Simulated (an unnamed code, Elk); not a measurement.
**How far do independent atoms describe Cd3Cu?**

Structure refinements treat a crystal as free atoms side by side. For a made-up structure of Cd3Cu (cell and positions from a PBE relaxation) the runs below show what the calculated density changes in F(hkl).

Program: Elk 11.2.3 (patched build). Level of theory: DFT, PBE, all-electron APW+lo, Dirac cores, scalar-relativistic bands, static density, no spin. Results are calculated unless marked as measured.

The structure was built from a prototype and need not be the compound's stable phase.

## (1) The starting structure

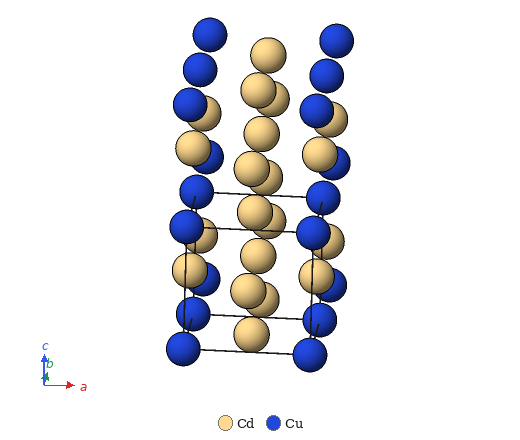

The starting structure, seen slightly off an axis (cadmium orange, copper blue). 1×2×2 cells are drawn. Some periodic images of atoms are drawn too.

## (2) Ground state and structure factors

An all-electron density is needed, since X-rays see the cores too. Task 0 finds the density and task 195 Fourier-transforms it; tshift is off so that phases refer to the origin typed.

elk.in reads:

```
tasks
  0
  195

xctype
  20

spinpol
  .false.

rgkmax
  7.0

gmaxvr
  14.0

lmaxo
  7

lmaxapw
  8

swidth
  0.002

tshift
  .false.

ramdisk
  .false.

hmaxvr
  5.5

maxscl
  120

epspot
  1e-06

sppath
  './'

avec
  8.05310486949 0.00000000000 -0.00000000000
  -0.00000000000 8.05310486949 -0.00000000000
  -0.00000000000 0.00000000000 8.05310486949

atoms
  2
  'Cd.in'
  3
  0.5000000000 0.5000000000 0.0000000000   0.000000 0.000000 0.000000
  0.5000000000 -0.0000000000 0.5000000000   0.000000 0.000000 0.000000
  0.0000000000 0.5000000000 0.5000000000   0.000000 0.000000 0.000000
  'Cu.in'
  1
  -0.0000000000 0.0000000000 0.0000000000   0.000000 0.000000 0.000000

ngridk
  5 5 5
```

On the command line:

```bash
> OMP_NUM_THREADS=4 elk
```

Numbers of over 12 decimals in the logs are rounded to 6 here.

Output:

```text
┌─────────────────────────┐
│ Elk code version 11.2.3 │
└─────────────────────────┘

All units are atomic (Hartree, Bohr, etc.)

┌─────────────────────────────────────────────────┐
│ Ground-state run starting from atomic densities │
└─────────────────────────────────────────────────┘

Lattice vectors :
   8.053104869       0.000000000      -0.000000000
  -0.000000000       8.053104869      -0.000000000
  -0.000000000       0.000000000       8.053104869

Reciprocal lattice vectors :
  0.7802189850       0.000000000       0.000000000
  -0.000000000      0.7802189850      -0.000000000
   0.000000000       0.000000000      0.7802189850

Unit cell volume      :    522.2639678
Brillouin zone volume :   0.4749518036

Muffin-tin inner radius fraction :   0.1000000000E-01

Nuclei treated as point charges

Species : 1 (Cd)
 parameters loaded from : Cd.in
 name : cadmium
 nuclear charge    :   -48.00000000
 electronic charge :    48.00000000
 atomic mass :    204912.7176
 muffin-tin radius :    2.600000000
 number of radial points in muffin-tin :   1193
 inner part over the whole radius :   0.9972693929E-02
 number on inner part of muffin-tin    :    850
 approximate nuclear radius :   0.8708852602E-04
 number of mesh points to nuclear radius :    426
 atomic positions (lattice), magnetic fields (Cartesian) :
  1 :   0.50000000  0.50000000  0.00000000    0.00000000  0.00000000  0.00000000
  2 :   0.50000000  0.00000000  0.50000000    0.00000000  0.00000000  0.00000000
  3 :   0.00000000  0.50000000  0.50000000    0.00000000  0.00000000  0.00000000

Species : 2 (Cu)
 parameters loaded from : Cu.in
 name : copper
 nuclear charge    :   -29.00000000
 electronic charge :    29.00000000
 atomic mass :    115837.2717
 muffin-tin radius :    2.400000000
 number of radial points in muffin-tin :    993
 inner part over the whole radius :   0.9893084826E-02
 number on inner part of muffin-tin    :    701
 approximate nuclear radius :   0.7406004541E-04
 number of mesh points to nuclear radius :    336
 atomic positions (lattice), magnetic fields (Cartesian) :
  1 :   0.00000000  0.00000000  0.00000000    0.00000000  0.00000000  0.00000000

Total number of atoms per unit cell :    4
Total muffin-tin volume :    278.7723657
 ratio of muffin-tin to unit cell volume :   0.5337767545

Spin treatment :
 spin-unpolarised

Number of Bravais lattice symmetries :   48
Number of crystal symmetries         :   48
Crystal has inversion symmetry
Real symmetric eigensolver will be used

k-point grid :      5     5     5
k-point offset :    0.000000000       0.000000000       0.000000000
k-point set is reduced with full crystal symmetry group
Total number of k-points :       10

Muffin-tin radius times maximum |G+k| :    7.000000000
 using average radius
Maximum |G+k| for APW functions       :    2.745098039
Maximum (1/2)|G+k|²                   :    3.767781622
Maximum |G| for potential and density :    14.00000000
Constant for pseudocharge density :    9
 order of it for each species :   16  16
 order of it for pair densities of each species (exact exchange by exxq0 0: 17) :   10   8
Radial integration step length :    1

G-vector grid sizes :     36    36    36
Number of G-vectors :    24111

Maximum angular momentum used for
 APW functions            :    8
 outer part of muffin-tin :    7
 inner part of muffin-tin :    2

Total nuclear charge    :   -173.0000000
Total core charge       :    102.0000000
Total valence charge    :    71.00000000
Total excess charge     :    0.000000000
Total electronic charge :    173.0000000

Effective Wigner radius, rₛ :   0.8965718874

Number of empty states         :     16
Total number of valence states :     52
Total number of core states    :    102

Third-order local-orbitals added for an l without core states : T
Total number of local-orbitals :     73

Exchange-correlation functional :     20     0     0
 Perdew-Burke-Ernzerhof, Phys. Rev. Lett. 77, 3865 (1996)
 gradient requirement :    1
[...]
correlation                 :     -9.129797
 electron entropic           :    -0.64788791075157E-03
 total energy                :     -18443.690044629

Density of states at Fermi energy :    49.04777377
 (states/Hartree/unit cell)

Estimated indirect band gap :   0.5608589777E-02
 from k-point 8 to k-point 2
Estimated direct band gap   :   0.5410682282E-01
 at k-point 2

Charges :
 core                        :    102.0000000
 valence                     :    71.00000000
 interstitial                :    5.455628723
 muffin-tins (core leakage)
  species : 1 (Cd)
   atom 1                    :    46.64455907     (  0.2525935418E-03)
   atom 2                    :    46.64455907     (  0.2525935418E-03)
[...]
species : 2 (Cu)
[...]
total in muffin-tins        :    167.5443713
 total calculated charge     :    172.9985949
 total charge                :    173.0000000
 error                       :   0.1405104276E-02

RMS change in Kohn-Sham potential (target) :   0.2164126264     (  0.1000000000E-05)
Absolute change in total energy (target)   :   0.1877968534     (  0.1000000000E-03)

[... loops 3 to 15 left out ...]

┌──────────────────┐
│ Loop number : 16 │
└──────────────────┘

Energies :
 Fermi                       :     0.214239
 sum of occupied eigenvalues :     -11027.919228808
 electron kinetic            :      19284.742460600
 core electron kinetic       :      18543.624402745
 Coulomb                     :     -37195.889357331
 Coulomb potential           :     -29619.016942084
 nuclear-nuclear             :     -2167.8324948925
 electron-nuclear            :     -40498.506298910
 Hartree                     :      5470.4494364717
 Madelung                    :     -22386.380886289
 xc potential                :     -693.64474732411
 exchange                    :     -522.77100580964
 correlation                 :     -9.135391
 electron entropic           :    -0.31343171383860E-03
 total energy                :     -18443.053607452

Density of states at Fermi energy :    19.07093125
 (states/Hartree/unit cell)

Estimated indirect band gap :   0.1784416117E-01
 from k-point 8 to k-point 2
Estimated direct band gap   :   0.6344318964E-01
 at k-point 5

Charges :
 core                        :    102.0000000
 valence                     :    71.00000000
 interstitial                :    5.022514493
 muffin-tins (core leakage)
  species : 1 (Cd)
[...]
species : 2 (Cu)
[...]
total in muffin-tins        :    167.9774855
 total calculated charge     :    172.9986683
 total charge                :    173.0000000
 error                       :   0.1331749093E-02

RMS change in Kohn-Sham potential (target) :   0.2206447581E-06 (  0.1000000000E-05)
Absolute change in total energy (target)   :   0.7993837789E-04 (  0.1000000000E-03)

Convergence targets achieved

┌──────────────────┐
│ Loop number : 17 │
└──────────────────┘

Energies :
 Fermi                       :     0.214239
 sum of occupied eigenvalues :     -11027.919211623
 electron kinetic            :      19284.742466883
 core electron kinetic       :      18543.624406422
 Coulomb                     :     -37195.889352924
 Coulomb potential           :     -29619.016942410
 nuclear-nuclear             :     -2167.8324948925
 electron-nuclear            :     -40498.506290405
 Hartree                     :      5470.4494323740
 Madelung                    :     -22386.380881719
 xc potential                :     -693.64473609640
 exchange                    :     -522.77100548734
 correlation                 :     -9.135391
 electron entropic           :    -0.31343168255628E-03
 total energy                :     -18443.053596412

Density of states at Fermi energy :    19.07092981
 (states/Hartree/unit cell)

Estimated indirect band gap :   0.1784417093E-01
 from k-point 8 to k-point 2
Estimated direct band gap   :   0.6344318430E-01
 at k-point 5

Charges :
 core                        :    102.0000000
 valence                     :    71.00000000
 interstitial                :    5.022514040
 muffin-tins (core leakage)
  species : 1 (Cd)
[...]
atom 2                    :    46.66058411     (  0.2409647130E-03)
   atom 3                    :    46.66058411     (  0.2409647130E-03)
  species : 2 (Cu)
   atom 1                    :    27.99573363     (  0.1561496389E-03)
 total in muffin-tins        :    167.9774860
 total calculated charge     :    172.9986683
 total charge                :    173.0000000
 error                       :   0.1331748987E-02

┌──────────────────────────────┐
│ Self-consistent loop stopped │
└──────────────────────────────┘

Warning : core states of species 1 leak from the muffin-tin :   0.2409647130E-03

Warning : core states of species 2 leak from the muffin-tin :   0.1561496389E-03

Wrote STATE.OUT
```

The job ended after 19 s (4 threads of Intel Xeon Platinum 8259CL at 2.50GHz (Skylake/Cascade Lake), shared host; peak memory 0.19 GiB).

SFACRHO.OUT:

```text

h k l indices transformed by vhmat matrix:
   1.000000000       0.000000000       0.000000000    
   0.000000000       1.000000000       0.000000000    
   0.000000000       0.000000000       1.000000000    

      h      k      l  multipl.   |H|            Re(F)            Im(F)           |F|

      0      0      0      1   0.0000000       173.00000      0.29234224E-16   173.00000    
      0      1      0      6  0.78021898      -17.345162      0.48072500E-13   17.345162    
      0     -1      1     12   1.1033963      -16.289961     -0.14964529E-14   16.289961    
      1     -1     -1      8   1.3513789       138.88673      0.43636150E-13   138.88673    
     -2      0      0      6   1.5604380       132.22155      0.83462192E-13   132.22155    
     -1      0     -2     24   1.7446227      -14.264279     -0.55701504E-13   14.264279    
     -2      1      1     24   1.9111384      -13.791577     -0.77000482E-13   13.791577    
     -2      2      0     12   2.2067925       113.44898      0.23681502E-14   113.44898    
     -2     -1      2     24   2.3406570      -12.700709     -0.50741046E-13   12.700709    
      3      0      0      6   2.3406570      -12.694376      0.13158156E-12   12.694376    
     -3      0     -1     24   2.4672691      -12.423527     -0.13273857E-13   12.423527    
     -3     -1      1     24   2.5876936       103.70585      0.97374682E-13   103.70585    
      2      2      2      8   2.7027578       101.00148     -0.19197369E-12   101.00148    
      0     -2     -3     24   2.8131196      -11.778326     -0.93620802E-13   11.778326    
     -2      3      1     48   2.9193121      -11.615662     -0.49038317E-13   11.615662    
      0      0      4      6   3.1208759       92.061061     -0.11702401E-12   92.061061    
      0      4     -1     24   3.2169253      -11.216693     -0.17442331E-13   11.216693    
      3      2      2     24   3.2169253      -11.218316      0.10863229E-12   11.218316
```

Elk indexes on the primitive cell of elk.in and gives |H| = 4π sin θ/λ in inverse bohr. Below, one row stands for each form hkl of the conventional cell (m members, Friedel mates merged), F is for one primitive cell and the density is static (no thermal factor). Free-atom factors are Waasmaier and Kirfel's, and R is Σm||F|−|F'||/Σm|F|.

| hkl | m | sin θ/λ (Å⁻¹) | abs F, DFT | neutral atoms | diff. |
| --- | --- | --- | --- | --- | --- |
| 100 | 6 | 0.117 | 17.345 | 17.323 | +0.023 |
| 110 | 12 | 0.166 | 16.290 | 16.186 | +0.104 |
| 111 | 8 | 0.203 | 138.887 | 139.637 | -0.750 |
| 200 | 6 | 0.235 | 132.222 | 132.925 | -0.703 |
| 210 | 24 | 0.262 | 14.264 | 14.062 | +0.202 |
| 211 | 24 | 0.287 | 13.792 | 13.595 | +0.197 |
| 220 | 12 | 0.332 | 113.449 | 113.595 | -0.146 |
| 221 | 24 | 0.352 | 12.701 | 12.574 | +0.127 |
| 300 | 6 | 0.352 | 12.694 | 12.574 | +0.121 |
| 310 | 24 | 0.371 | 12.424 | 12.319 | +0.105 |
| 311 | 24 | 0.389 | 103.706 | 103.666 | +0.040 |
| 222 | 8 | 0.406 | 101.001 | 100.912 | +0.089 |
| 320 | 24 | 0.423 | 11.778 | 11.718 | +0.061 |
| 321 | 48 | 0.439 | 11.616 | 11.559 | +0.056 |
| 400 | 6 | 0.469 | 92.061 | 91.888 | +0.174 |
| 410 | 24 | 0.484 | 11.217 | 11.179 | +0.038 |
| 322 | 24 | 0.484 | 11.218 | 11.179 | +0.040 |
| 330 | 12 | 0.498 | 11.115 | 11.077 | +0.038 |

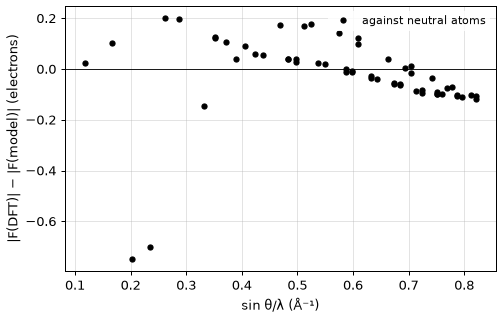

Difference between the calculated structure factors and the independent-atom ones.

## (3) The highest occupied states alone

An energy window below the Fermi level keeps the highest occupied states, to see at which angles they scatter; shallow core shells can lie inside it and anion s states outside. No new self-consistency is needed.

elk.in, as its differences from that of step 2:

```diff
@@ -1,3 +1,2 @@
 tasks
-  0
   195
@@ -40,2 +39,5 @@
 
+wsfac
+  -0.226750 0.514240
+
 sppath
```

On the command line:

```bash
> OMP_NUM_THREADS=4 elk
```

Output:

```text
┌─────────────────────────────────┐
│ Elk code version 11.2.3 started │
└─────────────────────────────────┘

Info(readinput): the functional depends on the density's gradient
 muffin-tin radial points multiplied by    2.00000
 (not where nrmtscf is given)

┌────────────────────┐
│ Current task : 195 │
└────────────────────┘

Info(sfacrho): density structure factors written to SFACRHO.OUT

 Energy window :  -0.2267500000      0.5142400000

┌──────────────────┐
│ Elk code stopped │
└──────────────────┘
```

It took 8.6 s on 4 threads; peak memory 0.17 GiB; 11 s of CPU time.

States within 12 eV below the Fermi level hold 47.00 electrons; any levels below the window count with the cores. Their amplitudes can exceed the total, where window and core parts have opposite phase:

| hkl | sin θ/λ (Å⁻¹) | abs F, window | abs F, all |
| --- | --- | --- | --- |
| 100 | 0.117 | 0.155 | 17.345 |
| 110 | 0.166 | 0.751 | 16.290 |
| 111 | 0.203 | 23.225 | 138.887 |
| 200 | 0.235 | 19.546 | 132.222 |
| 210 | 0.262 | 1.613 | 14.264 |
| 211 | 0.287 | 1.756 | 13.792 |
| 220 | 0.332 | 10.915 | 113.449 |
| 221 | 0.352 | 1.994 | 12.701 |
| 300 | 0.352 | 2.001 | 12.694 |
| 310 | 0.371 | 2.025 | 12.424 |

[end of part 1 of 2]

[Logs are printed without paths, hosts, clocks, repeated set-up lines and the standing remarks that a program may print on its own settings, such as how far it seeks lower states.]

[Hosts, paths, dates, database ids (printed as entryN), source tags and the programs' standing remarks are cut or masked in the printed files.]
